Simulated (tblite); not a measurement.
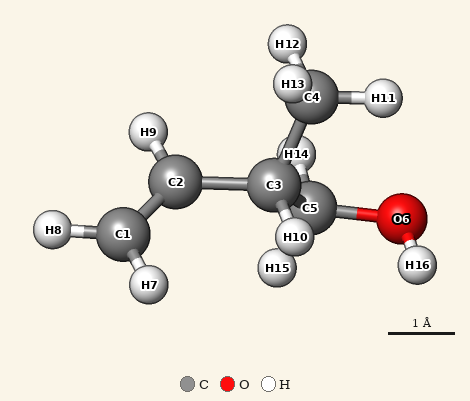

The starting structure (ball-and-stick view, seen at a tilt; atoms are numbered from 1 in the order of the input).

# Molecular dynamics, with input and output: C5H10O (part 1 of 2)

C5H10O (2-methyl-3-buten-1-ol), SMILES C=C[C@H](C)CO, computed with GFN2-xTB Langevin dynamics, gas phase (tblite 0.8.0).

### The input
```
{"job": {"dt": 1.5, "steps": 5000, "equilibration": 400, "friction": 0.005, "h_mass": 4.0, "temperature": 200, "xc": "GFN2-xTB", "basis": "xTB", "kind": "md"}, "charge": 0, "multiplicity": 1}
C     -2.254688    -0.600803     0.552678
C     -1.250444    -0.347311    -0.264741
C      0.088842     0.165970     0.166167
C      0.399487     1.501579    -0.511401
C      1.176827    -0.866761    -0.179417
O      2.450518    -0.497620     0.287752
H     -2.172899    -0.450721     1.617162
H     -3.203446    -0.965334     0.197420
H     -1.358601    -0.505634    -1.329815
H      0.085877     0.308884     1.254119
H      1.411144     1.815774    -0.265407
H      0.324110     1.401901    -1.591937
H     -0.299402     2.267149    -0.182907
H      1.277670    -0.954003    -1.263628
H      0.886860    -1.848892     0.223840
H      2.407750    -0.388404     1.244474
```

The first line tells a small driver script what to run in tblite; the rest is the geometry in Å.

Machine: 1 CPU thread, shared host.

Command:
```bash
OMP_NUM_THREADS=1 python <driver script> task.json out
```

### What the program printed
```
t/fs     T/K   E - E0/eV
     0.0    172.9    -0.0000
   337.5    141.1     0.3298
   675.0    211.2     0.3654
  1012.5    187.0     0.4281
  1350.0    227.7     0.4107
  1687.5    254.6     0.3494
  2025.0    247.0     0.2836
  2362.5    205.8     0.2762
  2700.0     95.5     0.4306
  3037.5    244.8     0.2807
  3375.0    203.7     0.3153
  3712.5    158.0     0.2211
  4050.0    144.0     0.3224
  4387.5    124.2     0.2707
  4725.0    177.1     0.3258
  5062.5    177.6     0.3278
  5400.0    200.5     0.3999
  5737.5    278.9     0.3432
  6075.0    161.1     0.5197
  6412.5    213.2     0.5130
  6750.0    214.6     0.2204
  7087.5    235.7     0.4350
  7425.0    239.5     0.2953
  7762.5    217.4     0.4112
  8100.0    222.1     0.3921
```

### Trajectory as extended XYZ (Å, eV, eV/Å), 25 frames, from step=0 to step=5400
```
16
Properties=species:S:1:pos:R:3:forces:R:3 step=0 time_fs=0.0 energy=-539.60774 temperature=172.9
C    -2.2547   -0.6008    0.5527   -0.0010   0.0010   0.0000
C    -1.2504   -0.3473   -0.2647   -0.0010  -0.0010   0.0000
C     0.0888    0.1660    0.1662   -0.0020   0.0000   0.0010
C     0.3995    1.5016   -0.5114   -0.0010  -0.0010   0.0020
C     1.1768   -0.8668   -0.1794    0.0000   0.0010   0.0000
O     2.4505   -0.4976    0.2878    0.0000  -0.0010   0.0010
H    -2.1729   -0.4507    1.6172    0.0000   0.0040  -0.0010
H    -3.2034   -0.9653    0.1974    0.0010  -0.0030  -0.0010
H    -1.3586   -0.5056   -1.3298    0.0000   0.0030  -0.0010
H     0.0859    0.3089    1.2541    0.0010   0.0000   0.0000
H     1.4111    1.8158   -0.2654    0.0000  -0.0020  -0.0010
H     0.3241    1.4019   -1.5919    0.0000   0.0010   0.0010
H    -0.2994    2.2671   -0.1829   -0.0010   0.0000   0.0010
H     1.2777   -0.9540   -1.2636    0.0010  -0.0020   0.0000
H     0.8869   -1.8489    0.2238    0.0010  -0.0010  -0.0010
H     2.4077   -0.3884    1.2445    0.0020   0.0010  -0.0020
16
Properties=species:S:1:pos:R:3:forces:R:3 step=225 time_fs=337.5 energy=-539.27793 temperature=141.1
C    -1.9190   -0.6398    0.6116   -1.2990  -0.9690   1.3220
C    -0.8381   -0.4862   -0.1009    1.5450   0.5450  -0.2210
C     0.4785    0.1153    0.4176   -0.6720  -0.5360   0.2120
C     0.7661    1.4157   -0.2877   -1.1680   1.1980   0.4460
C     1.6004   -0.8792    0.1019    0.5750   1.5920  -2.3600
O     2.8568   -0.3514    0.4614   -0.0980  -0.5970   1.2750
H    -1.9484   -0.4905    1.7135    0.1110   0.2340  -1.0180
H    -2.8366   -1.1263    0.2369    0.6530   0.4800   0.0450
H    -0.7706   -0.7632   -1.1572   -0.2510   0.1940   0.3580
H     0.4495    0.3187    1.5182   -0.1550  -0.3630  -0.6490
H     1.6594    1.9121    0.0345    0.6090  -0.1220   0.2510
H     0.8054    1.2886   -1.3391    0.1320  -0.2410  -0.9670
H    -0.0508    2.1325   -0.0892    0.1460  -0.2520  -0.0350
H     1.7015   -1.0034   -1.0335   -0.2710   0.2750   1.1530
H     1.3494   -1.8322    0.4551    0.0560  -1.4970   1.0460
H     2.8860   -0.3199    1.4463    0.0870   0.0610  -0.8580
16
Properties=species:S:1:pos:R:3:forces:R:3 step=450 time_fs=675.0 energy=-539.24238 temperature=211.2
C    -1.5155   -0.3079    1.8578   -0.5630  -0.8990   2.7500
C    -0.9299    0.0227    0.7502    1.5270   0.0090  -0.9960
C     0.4947    0.5240    0.6969   -0.5880  -0.3940   0.5590
C     0.5859    1.8067   -0.1070    0.7050  -0.6890  -0.2020
C     1.5633   -0.4716    0.1539   -1.2360   0.6270  -0.4230
O     2.8355    0.0631    0.2956    0.3640  -0.1000  -0.4650
H    -0.9828   -0.3818    2.8730   -0.8050   0.4510  -1.6240
H    -2.5657   -0.6022    1.8954    0.4300   0.0010  -0.0160
H    -1.4146   -0.0850   -0.1841   -0.5690   0.1510  -0.7100
H     0.6345    0.7212    1.7611    0.9670   0.1760   0.1010
H     1.6357    2.0935   -0.1598   -0.0260  -0.0750  -0.3980
H     0.1499    1.6221   -1.0812    0.1820   0.2290  -0.2260
H     0.0893    2.5948    0.3771   -0.8800   0.9740   0.5340
H     1.3825   -0.6060   -0.9251    0.1270  -0.0600   0.2770
H     1.4618   -1.4154    0.6666   -0.0300  -0.5880   0.1680
H     3.0136    0.0476    1.2268    0.3950   0.1850   0.6730
16
Properties=species:S:1:pos:R:3:forces:R:3 step=675 time_fs=1012.5 energy=-539.17961 temperature=187.0
C    -2.3179   -0.4203    1.8165   -0.1370  -0.1720   0.1300
C    -1.1659   -0.6557    1.2335    0.2770  -0.6320  -0.2540
C     0.0904    0.1646    1.0711   -1.4300  -0.0070  -0.3150
C    -0.2151    1.4495    0.2864   -0.1550   0.7180   0.9930
C     0.9859   -0.7628    0.2825   -0.0720  -0.2340  -0.6880
O     2.2073   -0.2213   -0.0581   -0.1610   0.3290  -1.9650
H    -2.5862    0.4558    2.3533    0.1230   0.6220   0.1960
H    -3.0861   -1.1688    1.8134   -0.1460  -0.1710  -0.0850
H    -1.0304   -1.6188    0.7323   -0.4570   0.1240   0.2220
H     0.5507    0.3559    2.0384   -0.0420   0.3630   0.1440
H     0.6786    2.0727    0.3388   -0.1640   0.1170  -0.2130
H    -0.4645    1.2657   -0.7486    0.0540  -0.2590  -0.0880
H    -1.0705    2.0141    0.7358    0.7460  -0.5020  -0.2220
H     0.5165   -1.0022   -0.6952    0.0790   0.0540   0.4310
H     1.0811   -1.6797    0.8654    0.2610  -0.3670  -0.0140
H     2.8005   -0.2368    0.6485    1.2230   0.0160   1.7280
16
Properties=species:S:1:pos:R:3:forces:R:3 step=900 time_fs=1350.0 energy=-539.19701 temperature=227.7
C    -3.0651    0.3223    2.4291   -1.2380  -1.3490   1.1290
C    -2.1187   -0.4318    1.9497    1.1450  -1.6220   0.2640
C    -0.9464    0.0942    1.2147    0.4800  -0.0100  -1.3730
C    -1.3356    0.3757   -0.2527   -0.1320   0.6860  -0.9150
C     0.3172   -0.8732    1.1839   -1.0080   1.3430   0.8030
O     1.3412   -0.2285    0.4995    0.6730   0.4450  -0.4010
H    -3.1779    1.3425    2.2862    0.1380   1.5150  -0.2780
H    -3.8292   -0.1357    3.0521   -0.0720   0.1370  -0.2560
H    -2.0884   -1.5324    2.1467   -0.1710   1.0160  -0.1630
H    -0.6741    1.0974    1.5981    0.2000  -0.5220   0.2550
H    -0.4587    0.7902   -0.7914   -0.2960  -0.7210   0.1590
H    -1.7494   -0.5062   -0.7627    0.4690   0.1980   0.2230
H    -2.0895    1.1752   -0.4030    0.1550  -0.4430   0.6690
H     0.0931   -1.8001    0.6305    0.1050   0.3370   0.5120
H     0.6617   -1.0092    2.2398   -0.4490  -0.5270  -0.4870
H     1.4367    0.6750    0.8551    0.0000  -0.4820  -0.1420
16
Properties=species:S:1:pos:R:3:forces:R:3 step=1125 time_fs=1687.5 energy=-539.25831 temperature=254.6
C    -2.9566    0.8290    2.3964   -0.1710  -0.3730   0.1860
C    -2.2451   -0.1119    1.8141   -0.2600  -0.3140  -0.4300
C    -1.1125    0.2082    0.8833    0.3060   0.2470  -0.5230
C    -1.2892   -0.5148   -0.4865    1.5520   2.4140   0.3620
C     0.1629   -0.2594    1.5800    0.2210   0.4860   0.6700
O     1.3707   -0.1115    0.8677    0.1860  -0.6690  -0.1180
H    -2.7620    1.8469    2.2113    0.3880   0.9440  -0.2050
H    -3.7552    0.6990    3.0925   -0.2840  -0.5040   0.1530
H    -2.4708   -1.1875    1.9117    0.1740   0.6940   0.1660
H    -1.0067    1.2997    0.6971   -0.3210  -0.4180   0.1430
H    -0.3076   -0.4066   -1.0394   -1.1670  -0.4990   0.4520
H    -1.5746   -1.5005   -0.2990   -0.2320  -1.4150  -0.1510
H    -2.0448    0.0542   -1.0079   -0.2190  -0.2540  -0.3780
H    -0.0166   -1.3214    1.7842    0.6410  -0.0210   0.0470
H     0.2844    0.2814    2.5693   -0.2690  -0.4210  -0.7000
H     1.4240    0.6393    0.2639   -0.5460   0.1040   0.3250
16
Properties=species:S:1:pos:R:3:forces:R:3 step=1350 time_fs=2025.0 energy=-539.32411 temperature=247.0
C    -3.1984    1.8387    1.4055    0.5780  -0.9920   0.0000
C    -2.3681    0.8484    1.7316    0.5870  -0.2690   0.0150
C    -1.1923    0.4616    0.8196   -0.8200  -0.3480   1.3710
C    -1.7119   -0.6056   -0.1115   -0.7040  -1.5670   0.3570
C     0.0049   -0.0943    1.6173    0.0120   0.7420  -0.2180
O     1.0717   -0.3975    0.7357   -0.2780  -0.6880   0.6540
H    -2.9908    2.4091    0.4918   -0.4060  -0.1620   0.6580
H    -4.1058    1.9700    1.9713    0.0960   0.4380  -0.1420
H    -2.4595    0.1763    2.6307   -0.2000   0.9300  -1.0240
H    -0.8737    1.3173    0.2547    0.2290   0.5200  -0.3150
H    -0.8895   -1.1181   -0.6115   -0.0200   0.0790   0.0260
H    -2.2750   -1.4045    0.5021    0.6810   1.1840  -1.0150
H    -2.3662   -0.1760   -0.8646   -0.1510  -0.1520   0.0920
H    -0.2565   -1.0092    2.1570    0.0730   0.1020  -0.1770
H     0.3025    0.6956    2.3347    0.0780  -0.3750   0.0300
H     1.4364    0.4202    0.4250    0.2450   0.5560  -0.3110
16
Properties=species:S:1:pos:R:3:forces:R:3 step=1575 time_fs=2362.5 energy=-539.33151 temperature=205.8
C    -2.5271    2.3966    1.0518   -0.8150   1.9220  -0.5050
C    -1.9997    1.2253    1.2387    1.1420  -0.6760  -0.4600
C    -0.8122    0.7856    0.4466    0.5690  -0.2650  -1.2980
C    -1.0498   -0.5424   -0.3086    0.3100   0.5750  -0.7120
C     0.4651    0.6002    1.3408   -0.2710   1.5270  -0.7050
O     1.6022    0.2343    0.6302    0.5330  -0.2420  -0.8710
H    -2.1488    3.0879    0.2673   -0.3220  -0.5610   0.7720
H    -3.3771    2.7599    1.6289    0.2670  -0.1120  -0.2470
H    -2.3594    0.5322    1.9547   -0.2710  -0.4110   0.5700
H    -0.6635    1.5196   -0.4111    0.3170  -0.2950   1.2390
H    -0.1582   -0.7999   -0.9091   -0.4310   0.2710   0.1740
H    -1.1588   -1.3165    0.3949   -0.3780  -1.0390   0.8030
H    -1.9289   -0.5053   -0.9731    0.4020   0.1100   0.3600
H     0.3441   -0.1482    2.0860   -0.4260  -0.8350   0.4690
H     0.7134    1.5292    1.8820   -0.4310   0.2360  -0.0310
H     1.7608    0.8468   -0.1126   -0.1940  -0.2050   0.4420
16
Properties=species:S:1:pos:R:3:forces:R:3 step=1800 time_fs=2700.0 energy=-539.17715 temperature=95.5
C    -2.5362    2.0744    1.2228   -0.7850   1.4210   0.4200
C    -1.8823    0.9414    1.2694    0.7660  -1.2220  -0.5510
C    -0.8435    0.3713    0.2750   -1.2110  -0.8870   1.8880
C    -1.1427   -1.1735    0.0813    0.2410   1.4300   0.3770
C     0.5876    0.4820    0.7963    0.4270  -0.0830   0.5130
O     1.5694    0.2835   -0.1864    0.3750  -0.7450  -0.2770
H    -2.4219    2.9430    0.5565    0.2620  -0.8840   0.0970
H    -3.2906    2.2803    2.0005    0.4230  -0.1530  -0.4410
H    -2.1824    0.2294    2.0419    0.2780   0.1620  -0.1780
H    -0.8628    0.9712   -0.6050   -0.3710   0.1330  -1.0150
H    -0.5334   -1.4324   -0.7526    0.3060  -0.6630  -0.5770
H    -0.7774   -1.6875    0.9773   -0.2250   0.0620  -0.2940
H    -2.1828   -1.4555   -0.0998    0.2300   0.4340   0.0150
H     0.7949   -0.2560    1.5991   -0.0910   0.1630  -0.4930
H     0.7997    1.4499    1.2341   -0.3640   0.6890   0.3050
H     1.4014    0.7799   -0.9959   -0.2610   0.1440   0.2110
16
Properties=species:S:1:pos:R:3:forces:R:3 step=2025 time_fs=3037.5 energy=-539.32702 temperature=244.8
C    -2.6606    1.7056    1.9496    0.2540  -0.3550  -2.0800
C    -1.8464    0.6669    1.8627    0.0150   0.2700  -0.1460
C    -1.2431    0.2185    0.5666    0.2200  -0.4150  -0.0170
C    -1.2738   -1.3184    0.4693    0.0140   0.3210  -0.7850
C     0.2363    0.7096    0.5010    0.1460  -0.4960   2.2150
O     0.8189    0.4658   -0.7236    0.1600   0.3680  -0.4090
H    -2.9226    2.1825    0.9797    0.0450  -0.1330   0.9370
H    -3.1483    2.0662    2.8006   -0.2950   0.3030   0.9590
H    -1.4908    0.0998    2.7082   -0.1510   0.0700   0.2290
H    -1.8080    0.5811   -0.3110    0.2250   0.3190   0.3720
H    -0.9029   -1.5904   -0.5506   -0.3270  -0.0600   0.9690
H    -0.6249   -1.7207    1.2311    0.1530  -0.3130   0.0390
H    -2.2935   -1.6925    0.6288    0.3520   0.0880  -0.2090
H     0.8603    0.1632    1.3172   -0.9000   0.4740  -1.3300
H     0.2874    1.7730    0.8327   -0.0910  -0.2400  -0.4880
H     0.3838    1.0793   -1.3291    0.1800  -0.2020  -0.2550
16
Properties=species:S:1:pos:R:3:forces:R:3 step=2250 time_fs=3375.0 energy=-539.29242 temperature=203.7
C    -2.6852    1.8280    2.6971    0.3150   1.7660   0.7140
C    -1.8928    0.8213    2.4306   -0.0130  -1.5200   0.0370
C    -1.5657    0.3956    1.0325    0.8340  -0.3340  -0.5550
C    -1.9354   -1.0497    0.6857   -0.6420  -0.5560   0.3480
C    -0.0225    0.4968    0.8519    0.4580  -0.5090   2.0250
O     0.4309    0.3406   -0.4293    0.4670  -0.4160  -0.4730
H    -2.9512    2.5386    1.9140   -0.2450  -0.3900   0.1850
H    -2.8238    2.2311    3.7160   -0.1640  -0.5900  -0.6610
H    -1.5388    0.1264    3.2130   -0.1590   0.5390  -0.4110
H    -2.0990    1.0095    0.3017    0.1890   0.3970   0.0840
H    -1.8343   -1.3082   -0.3820    0.2760   0.3920   0.5260
H    -1.3447   -1.7531    1.2853   -0.1130   0.1560  -0.2450
H    -2.9876   -1.2180    0.9364    0.0610   0.0000  -0.0010
H     0.4356   -0.3790    1.4000   -0.4110   0.6820  -0.2670
H     0.4138    1.4022    1.3701   -0.5230  -0.3060  -0.5770
H     0.0288    1.0106   -0.9587   -0.3310   0.6910  -0.7280
16
Properties=species:S:1:pos:R:3:forces:R:3 step=2475 time_fs=3712.5 energy=-539.38660 temperature=158.0
C    -2.7468    2.3187    3.1966    0.1940  -0.1480   0.4750
C    -2.1662    1.2122    2.7577    0.0900  -0.2230  -0.5410
C    -2.1548    0.7195    1.2928    0.7280  -0.2310   1.4370
C    -2.9029   -0.6106    1.1889   -0.1570   0.5310   0.4910
C    -0.6626    0.6456    0.8266   -1.3470  -0.4600  -0.2830
O    -0.5534    0.1319   -0.5090    0.0860   0.6790   0.9760
H    -3.2553    3.0445    2.5957   -0.1270  -0.0900  -0.4670
H    -2.7544    2.6011    4.2492    0.1940  -0.2760  -0.2600
H    -1.6265    0.5657    3.4685   -0.3930   0.2710  -0.4580
H    -2.6339    1.4339    0.6657   -0.5910   0.7120  -0.4670
H    -2.8398   -1.0091    0.1970    0.1190  -0.2090  -0.4360
H    -2.5349   -1.3221    1.9065    0.3700  -0.3180   0.1310
H    -3.9448   -0.4430    1.4452   -0.1760   0.0540  -0.1200
H    -0.1482   -0.0276    1.5059    0.3680   0.0260  -0.1990
H    -0.3348    1.6825    0.9001    0.6600  -0.0890  -0.0250
H    -0.8711    0.8519   -1.0634   -0.0160  -0.2300  -0.2550
16
Properties=species:S:1:pos:R:3:forces:R:3 step=2700 time_fs=4050.0 energy=-539.28533 temperature=144.0
C    -3.3412    2.6829    2.8072    0.3330   0.5500  -1.2530
C    -2.7370    1.5215    2.9099    0.4110  -0.6010  -1.7790
C    -2.3663    0.6372    1.7251   -0.6020   0.2760  -0.7510
C    -2.8344   -0.8127    1.9461    0.3790   0.5210  -0.2210
C    -0.8205    0.5560    1.4907   -0.8980   1.0120  -1.5840
O    -0.4636   -0.0142    0.2090   -0.3500   0.3100   1.4910
H    -3.5706    3.1329    1.8162    0.0840  -0.5150   0.8610
H    -3.4607    3.3339    3.6337   -0.3960   0.2470   0.5660
H    -2.4464    1.0541    3.8072    0.1380  -0.0600   1.1030
H    -2.8471    1.0359    0.7594    0.5350  -0.3550   1.2120
H    -2.4759   -1.3060    1.0532   -0.2450  -0.6360  -0.0220
H    -2.3261   -1.2224    2.8144   -0.0550  -0.0860   0.0340
H    -3.9047   -0.9286    2.0775   -0.0030   0.1300  -0.1510
H    -0.4064   -0.0939    2.2001    0.7630  -0.7000   1.0390
H    -0.4116    1.5816    1.5647    0.0800  -0.3340   0.0490
H    -0.8695    0.5503   -0.4380   -0.1740   0.2410  -0.5940
```

Cost: the tblite run behind this (16 atoms in its input) took 23 s on one thread of Arm Neoverse V1, with a peak memory of 0.38 GiB. The machine was shared with other jobs.
